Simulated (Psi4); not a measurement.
## Excited-state calculation, with input and output: BPH$_{4}$

BPH$_{4}$, SMILES BP, computed with TDA (PBE0)/may-cc-pVTZ, RKS (Psi4 1.11).

The geometry comes from this level: GFN2-xTB.

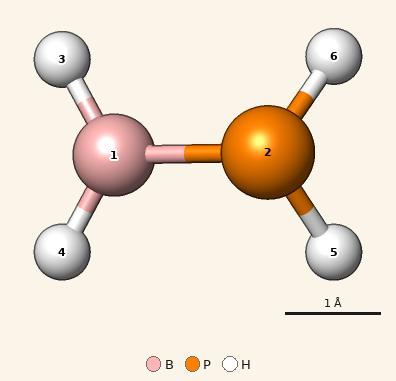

The structure (ball-and-stick view, seen at an oblique angle; atoms are numbered from 1 in the order of the input). Bond lengths as drawn: B–H 1.17 Å, B–P 1.84 Å and H–P 1.38 Å.

## Input (bh4p.in)
```python
memory 1600 MB

molecule {
  B      0.002660    -0.867960     0.118880
  P      0.378740     0.928770     0.259630
  H     -0.777460    -1.351190     0.842930
  H      0.659230    -1.540870    -0.575930
  H      0.599110     1.319050    -1.043720
  H     -0.862270     1.512200     0.398210
  units angstrom
  symmetry c1
}

set globals {
  basis may-cc-pVTZ
  reference rks
  puream true
  scf_type pk
  dft_radial_points 99
  dft_spherical_points 590
  save_jk true
}

from psi4.driver.procrouting.response.scf_response import tdscf_excitations
E, wfn = energy("pbe0", return_wfn=True)
states = tdscf_excitations(wfn, states=4, tda=True)
print_variables()
```

Launch command:
```bash
psi4 -i bh4p.in -o bh4p.out -n 1
```

## The program's output
```
Psi4 1.11 release

   => Loading Basis Set <=

    Name: MAY-CC-PVTZ
    Role: ORBITAL
    Keyword: BASIS

         ---------------------------------------------------------
                                   SCF
                              RKS Reference
                        1 Threads,   1525 MiB Core
         ---------------------------------------------------------

  ==> Geometry <==

    Molecular point group: c1
    Full point group: C1

    Geometry (in Angstrom), charge = 0, multiplicity = 1:

       Center              X                  Y                   Z               Mass
    ------------   -----------------  -----------------  -----------------  -----------------
         B           -0.244565238631    -1.284146931529    -0.076038080714    11.009305360000
         P            0.131514761369     0.512583068471     0.064711919286    30.973761998420
         H           -1.024685238631    -1.767376931529     0.648011919286     1.007825032230
         H            0.412004761369    -1.957056931529    -0.770848080714     1.007825032230
         H            0.351884761369     0.902863068471    -1.238638080714     1.007825032230
         H           -1.109495238631     1.096013068471     0.203291919286     1.007825032230

  Running in c1 symmetry.

  Rotational constants: A =      3.03400  B =      0.44703  C =      0.41537 [cm^-1]
  Rotational constants: A =  90956.93541  B =  13401.76032  C =  12452.53368 [MHz]
  Nuclear repulsion =   46.914828234982416

  Charge       = 0
  Multiplicity = 1
  Electrons    = 24
  Nalpha       = 12
  Nbeta        = 12

  ==> Algorithm <==

  SCF Algorithm Type is PK.
  DIIS enabled.
  MOM disabled.
  Fractional occupation disabled.
  Guess Type is SAD.
  Energy threshold   = 1.00e-06
  Density threshold  = 1.00e-06
  Integral threshold = 1.00e-12

  ==> Primary Basis <==

  Basis Set: MAY-CC-PVTZ
    Blend: MAY-CC-PVTZ
    Number of shells: 50
    Number of basis functions: 128
    Number of Cartesian functions: 142
    Spherical Harmonics?: true
    Max angular momentum: 3

  ==> DFT Potential <==

   => LibXC <=

    Version 7.1.2

   => Composite Functional: PBE0 <=

    PBE0 Hyb-GGA Exchange-Correlation Functional

    Deriv               =              1
    GGA                 =           TRUE
    Meta                =          FALSE

    Exchange Hybrid     =           TRUE
    MP2 Hybrid          =          FALSE

   => Exchange Functionals <=

    0.7500   Perdew, Burke & Ernzerhof

   => Exact (HF) Exchange <=

    0.2500               HF

   => Correlation Functionals <=

    1.0000   Perdew, Burke & Ernzerhof

   => LibXC Density Thresholds  <==

    XC_HYB_GGA_XC_PBEH:  1.00E-15

   => Molecular Quadrature <=

    Radial Scheme          =       TREUTLER
    Pruning Scheme         =           NONE
    Nuclear Scheme         =       TREUTLER

    Blocking Scheme        =         OCTREE
    BS radius alpha        =              1
    Pruning alpha          =              1
    Radial Points          =             99
    Spherical Points       =            590
    Total Points           =         339064
    Total Blocks           =           2460
    Max Points             =            256
    Max Functions          =            128
    Weights Tolerance      =       1.00E-15

  ==> Integral Setup <==

  Using in-core PK algorithm.
   Calculation information:
      Number of atoms:                   6
      Number of AO shells:              50
      Number of primitives:            122
      Number of atomic orbitals:       142
      Number of basis functions:       128

      Integral cutoff                 1.00e-12
      Number of threads:                 1

  Performing in-core PK
  Using 68169792 doubles for integral storage.
  We computed 800546 shell quartets total.
  Whereas there are 813450 unique shell quartets.

  ==> DiskJK: Disk-Based J/K Matrices <==

    J tasked:                  Yes
    K tasked:                  Yes
    wK tasked:                  No
    Memory [MiB]:             1029
    Schwarz Cutoff:          1E-12

  Cached 10.0% of DFT collocation blocks in 0.107 [GiB].

  Minimum eigenvalue in the overlap matrix is 9.5866325753E-04.
  Reciprocal condition number of the overlap matrix is 1.3301326075E-04.
    Using symmetric orthogonalization.

  ==> Pre-Iterations <==

  SCF Guess: Superposition of Atomic Densities via on-the-fly atomic UHF (no occupation information).

   -------------------------
    Irrep   Nso     Nmo
   -------------------------
     A        128     128
   -------------------------
    Total     128     128
   -------------------------

  ==> Iterations <==

                        Total Energy        Delta E     RMS |[F,P]|

   @RKS iter SAD:  -367.95799671795925   -3.67958e+02   0.00000e+00
   @RKS iter   1:  -368.27389404113251   -3.15897e-01   3.75198e-03 ADIIS/DIIS
   @RKS iter   2:  -368.26900970716406    4.88433e-03   3.49525e-03 ADIIS/DIIS
   @RKS iter   3:  -368.41984720452160   -1.50837e-01   5.51963e-04 ADIIS/DIIS
   @RKS iter   4:  -368.42298890228562   -3.14170e-03   1.88121e-04 ADIIS/DIIS
   @RKS iter   5:  -368.42334562667810   -3.56724e-04   4.54480e-05 DIIS
   @RKS iter   6:  -368.42336939424575   -2.37676e-05   6.60427e-06 DIIS
   @RKS iter   7:  -368.42336993737860   -5.43133e-07   2.37168e-06 DIIS
   @RKS iter   8:  -368.42337001140510   -7.40265e-08   4.49449e-07 DIIS
  Energy and wave function converged.

  ==> Post-Iterations <==

   Electrons on quadrature grid:
      Ntotal   =   24.0000000493 ; deviation = 4.929e-08

    Orbital Energies [Eh]
    ---------------------

    Doubly Occupied:

       1A    -77.223626     2A     -6.793670     3A     -6.607754
       4A     -4.744153     5A     -4.742549     6A     -4.740653
       7A     -0.679457     8A     -0.512340     9A     -0.427524
      10A     -0.363755    11A     -0.357693    12A     -0.281056

    Virtual:

      13A     -0.066491    14A      0.004440    15A      0.021850
      16A      0.027234    17A      0.034573    18A      0.035949
      19A      0.045320    20A      0.067332    21A      0.073923
      22A      0.105056    23A      0.123326    24A      0.135256
      25A      0.149511    26A      0.190105    27A      0.224382
      28A      0.226234    29A      0.262603    30A      0.292418
      31A      0.299288    32A      0.330749    33A      0.344093
      34A      0.345617    35A      0.387109    36A      0.393934
      37A      0.420081    38A      0.440554    39A      0.450226
      40A      0.499175    41A      0.538167    42A      0.581154
      43A      0.635369    44A      0.658942    45A      0.661247
      46A      0.739117    47A      0.750202    48A      0.800022
      49A      0.812943    50A      0.865462    51A      0.941561
      52A      0.991735    53A      1.022626    54A      1.029267
      55A      1.097816    56A      1.144325    57A      1.176316
      58A      1.225994    59A      1.246231    60A      1.298165
      61A      1.344290    62A      1.364864    63A      1.377432
      64A      1.379326    65A      1.478424    66A      1.492780
      67A      1.522382    68A      1.546282    69A      1.590221
      70A      1.594819    71A      1.640088    72A      1.671973
      73A      1.742507    74A      1.827370    75A      1.851139
      76A      1.860310    77A      1.877251    78A      1.965979
      79A      1.995858    80A      2.039605    81A      2.049892
      82A      2.092768    83A      2.154928    84A      2.165871
      85A      2.366903    86A      2.437728    87A      2.502872
      88A      2.519451    89A      2.567980    90A      2.762268
      91A      2.815729    92A      2.876445    93A      2.941634
      94A      3.117739    95A      3.212246    96A      3.297210
      97A      3.351361    98A      3.352080    99A      3.467867
     100A      3.574462   101A      3.660804   102A      3.665187
     103A      3.668191   104A      3.694528   105A      3.745140
     106A      3.766013   107A      3.885556   108A      3.922222
     109A      3.944961   110A      3.969719   111A      4.019382
     112A      4.076112   113A      4.103374   114A      4.170022
     115A      4.235177   116A      4.252940   117A      4.304827
     118A      4.367696   119A      4.368617   120A      4.424938
     121A      4.514673   122A      4.665755   123A      4.729122
     124A      4.841337   125A      4.951400   126A      5.190080
     127A      5.980638   128A      8.945718

    Final Occupation by Irrep:
              A
    DOCC [    12 ]
    NA   [    12 ]
    NB   [    12 ]

  @RKS Final Energy:  -368.42337001140510

   => Energetics <=

    Nuclear Repulsion Energy =             46.9148282349824157
    One-Electron Energy =                -600.3883010460996275
    Two-Electron Energy =                 206.6807390630588941
    DFT Exchange-Correlation Energy =     -21.6306362633467621
    Empirical Dispersion Energy =           0.0000000000000000
    VV10 Nonlocal Energy =                  0.0000000000000000
    Total Energy =                       -368.4233700114050407

Computation Completed

Properties will be evaluated at   0.000000,   0.000000,   0.000000 [a0]

Properties computed using the SCF density matrix

 Multipole Moments:

 ------------------------------------------------------------------------------------
     Multipole            Electronic (a.u.)      Nuclear  (a.u.)        Total (a.u.)
 ------------------------------------------------------------------------------------

 L = 1.  Multiply by 2.5417464519 to convert [e a0] to [Debye]
 Dipole X            :          1.0006754           -1.1723780           -0.1717026
 Dipole Y            :          1.0118319           -0.8646373            0.1471946
 Dipole Z            :          0.8792185           -1.0727861           -0.1935675
 Magnitude           :                                                    0.2976851

 ------------------------------------------------------------------------------------

	total time  =         24 seconds =       0.40 minutes

******************************************************************************************
**********                               WARNING                                **********
**********       The names of excited state variables changed between 1.5       **********
**********     and 1.6. For a quick solution, remove the symmetry specifier     **********
**********   from the variable name. For full details, see 'Notes on Psivars'   **********
**********                        in the documentation.                         **********
******************************************************************************************

         ---------------------------------------------------------
                         TDSCF excitation energies
         ---------------------------------------------------------

  ==> Options <==

     Residual threshold  : 1.0000e-04
     Initial guess       : denominators
     Reference           : RHF
     Solver type         : TDA (Davidson)

  ==> Requested Excitations <==

      4 singlet states with A symmetry

  ==> Seeking the lowest 4 singlet states with A symmetry

                         Generalized Davidson Solver

  ==> Options <==

    Max number of iterations        = 60
    Eigenvector tolerance           = 1.0000e-04
    Max number of expansion vectors = 800

  => Iterations <=
                           Max[D[value]]     Max[|R|]   # vectors
  DavidsonSolver iter   1:   2.50694e-01  9.84475e-02     16
  DavidsonSolver iter   2:   1.66058e-02  1.54463e-02     20
  DavidsonSolver iter   3:   2.59316e-04  2.30673e-03     24
  DavidsonSolver iter   4:   5.67845e-06  4.03989e-04     28
  DavidsonSolver iter   5:   1.66370e-07  6.81155e-05     32      Converged

******************************************************************************************
**********                               WARNING                                **********
**********  Length-gauge rotatory strengths are **NOT** gauge-origin invariant  **********
******************************************************************************************

                                    Excitation Energy         Total Energy        Oscillator Strength             Rotatory Strength
     #   Sym: GS->ES (Trans)        au              eV              au          au (length)    au (velocity)    au (length)    au (velocity)
    ---- -------------------- --------------- --------------- --------------- --------------- --------------- --------------- ---------------
     1        A->A (1 A)       0.18663         5.07855        -368.23674       0.1215          0.0115          0.0001          0.0000
     2        A->A (1 A)       0.22492         6.12034        -368.19845       0.0007          0.0000          0.0001          0.0000
     3        A->A (1 A)       0.23980         6.52519        -368.18357       0.0535          0.0048         -0.0003         -0.0001
     4        A->A (1 A)       0.24416         6.64403        -368.17921       0.1319          0.0953          0.0001          0.0001

Contributing excitations
Only contributions with abs(coeff) > 1.00e-01 will be printed:

Excited State    1 (1 A):   0.18663 au   244.13 nm f = 0.1215
  Sums of squares: Xssq =  1.000000e+00
     10a  ->  13a    -0.304790 ( 9.290%)
     12a  ->  13a    -0.927125 (85.956%)

Excited State    2 (1 A):   0.22492 au   202.58 nm f = 0.0007
  Sums of squares: Xssq =  1.000000e+00
      9a  ->  13a     0.122467 ( 1.500%)
     11a  ->  13a     0.988639 (97.741%)

Excited State    3 (1 A):   0.23980 au   190.01 nm f = 0.0535
  Sums of squares: Xssq =  1.000000e+00
     10a  ->  13a     0.909167 (82.658%)
     12a  ->  13a    -0.257546 ( 6.633%)
     12a  ->  14a    -0.213006 ( 4.537%)
     12a  ->  15a     0.144899 ( 2.100%)

Excited State    4 (1 A):   0.24416 au   186.61 nm f = 0.1319
  Sums of squares: Xssq =  1.000000e+00
     10a  ->  13a    -0.190745 ( 3.638%)
     12a  ->  14a    -0.970670 (94.220%)

******************************************************************************************
**********                               WARNING                                **********
**********       The names of excited state variables changed between 1.5       **********
**********     and 1.6. For a quick solution, remove the symmetry specifier     **********
**********   from the variable name. For full details, see 'Notes on Psivars'   **********
**********                        in the documentation.                         **********
******************************************************************************************

  Variable Map:
  ----------------------------------------------------------------------------
  "CURRENT ENERGY"              =>    -368.423370011405
  "CURRENT REFERENCE ENERGY"    =>    -368.423370011405
  "DD SOLVATION ENERGY"         =>       0.000000000000
  "DFT FUNCTIONAL TOTAL ENERGY" =>    -368.423370011405
  "DFT TOTAL ENERGY"            =>    -368.423370011405
  "DFT VV10 ENERGY"             =>       0.000000000000
  "DFT XC ENERGY"               =>     -21.630636263347
  "GRID ELECTRONS ALPHA"        =>      12.000000024646
  "GRID ELECTRONS BETA"         =>      12.000000024646
  "GRID ELECTRONS TOTAL"        =>      24.000000049291
  "NUCLEAR REPULSION ENERGY"    =>      46.914828234982
  "ONE-ELECTRON ENERGY"         =>    -600.388301046100
  "PCM POLARIZATION ENERGY"     =>       0.000000000000
  "PE ENERGY"                   =>       0.000000000000
  "SCF ITERATION ENERGY"        =>    -368.423370011405
  "SCF ITERATIONS"              =>       8.000000000000
  "SCF TOTAL ENERGY"            =>    -368.423370011405
  "TWO-ELECTRON ENERGY"         =>     206.680739063059
  "XC GRID RADIAL POINTS"       =>      99.000000000000
  "XC GRID SPHERICAL POINTS"    =>     590.000000000000
  "XC GRID TOTAL POINTS"        =>  339064.000000000000

  Array Variable Map:
  ----------------------------------------------------------------------------
  "CURRENT DIPOLE"              =>      -0.171702648809 ... -0.193567525768 1 by 3
  "SCF DIPOLE"                  =>      -0.171702648809 ... -0.193567525768 1 by 3
  "SCF TOTAL ENERGIES"          =>    -367.957996717959 ... -368.423370011405 1 by 9

    Psi4 run time: 0:01:19.45
```

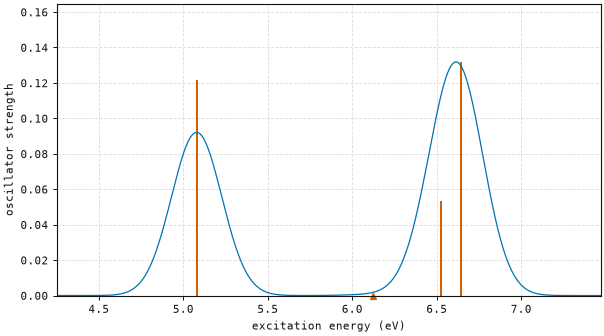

Computed excitations as sticks (degenerate states added up, dark ones marked on the axis), with a Gaussian envelope of 0.35 eV full width at half maximum, scaled to the tallest. Of the 4 states the lowest lies at 5.08 eV (f = 0.121); the strongest line is at 6.64 eV, or 187 nm (f = 0.132).

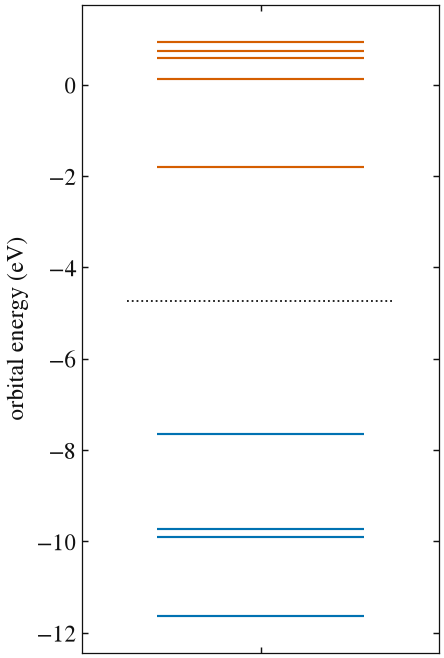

Orbital energies near the frontier; the dotted line parts filled from empty levels, and levels within 0.02 eV of each other stand side by side. Highest filled −7.65 eV, lowest empty −1.81 eV, 5.84 eV apart.

## Results in brief

```json
{"quantity": "outcome", "value": "converged"}
{"quantity": "total energy", "value": "−368.423370 hartree"}
{"quantity": "basis functions", "value": "128"}
{"quantity": "HOMO", "value": "−7.65 eV"}
{"quantity": "LUMO", "value": "−1.81 eV"}
{"quantity": "dipole moment", "value": "0.76 D"}
{"quantity": "lowest excitation", "value": "5.08 eV"}
{"quantity": "hardware", "value": "1 thread of AMD EPYC (Zen 3), 64 GiB of memory available, shared host"}
{"quantity": "wall time", "value": "81 s"}
{"quantity": "peak memory", "value": "1 GiB"}
```
